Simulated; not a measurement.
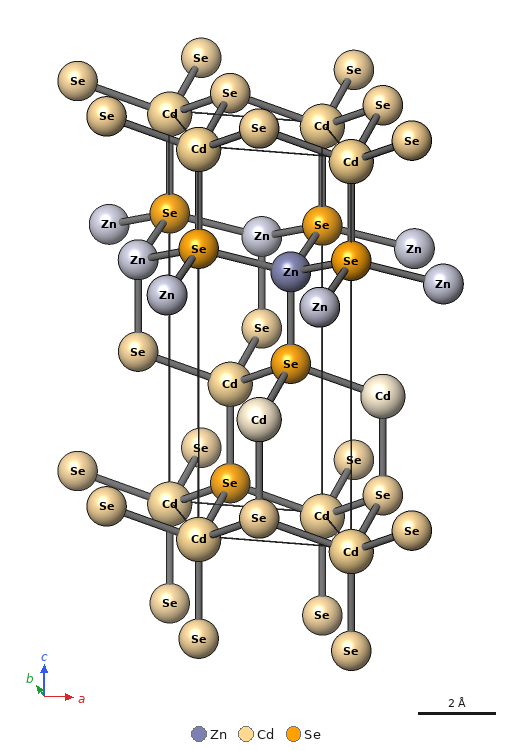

A ball-and-stick rendering, viewed slightly off an axis. Atoms at the boundary of the conventional unit cell (the box) are drawn once for each face, edge or corner they touch. Every bond is drawn to its end, so some atoms lie outside the box, in fainter colours.

ZnCd$_{2}$Se$_{3}$, space group P3m1 (No. 156), a = 4.265 Å, b = 4.265 Å, c = 10.521 Å, α = 90.00°, β = 90.00°, γ = 120.00°. The structure comes from a structure type filled with these elements by a generator (whether the compound takes this form wasn't checked). Earlier steps of the study may have refined or changed the cell and positions. The program was used for an electronic-structure calculation on it.

This one geometry was computed with an electronic-structure code (DFT, plane waves, PAW) at three levels of theory: LDA, PBE and r2SCAN.

Which level gives the highest pressure at this volume, and what does that say about its equilibrium volume?

Highest: PBE (0.0 GPa), which points to the largest equilibrium volume. Lowest, with the smallest volume: LDA (-4.6 GPa). Levels within 0.5 GPa of each other can't be told apart.

How does the band gap change with the level of theory?

LDA: a gap of 0.29 eV, direct; PBE: a gap of 0.55 eV, direct; r2SCAN: a gap of 1.04 eV, direct.

Collect the results in a table.

| level | cutoff (eV) | k-mesh of the run's cell | gap (eV) | pressure (GPa) |
| --- | --- | --- | --- | --- |
| LDA | 420 | 12×12×4 | 0.29 | -4.6 |
| PBE | 420 | 12×12×4 | 0.55 | 0.0 |
| r2SCAN | 500 | 12×12×4 | 1.04 | -1.6 |

Gaps are taken on the k-mesh, the band path or extra points of each run.

Wall times with 6 atoms in the input: PBE single point, 4.3 min; LDA single point, 4.5 min; r2SCAN single point, 6.2 min. They ran on one thread of Intel Xeon Platinum 8488C (Sapphire Rapids). Launch command: `dft run input.yaml --threads 1 --pin off --max-ram 2560MiB --backend cpu --events-out ev --progress --plain --runs-dir out`. The times give a sense of scale, and aren't a controlled comparison. The hosts were shared with other jobs. The program was a development build.
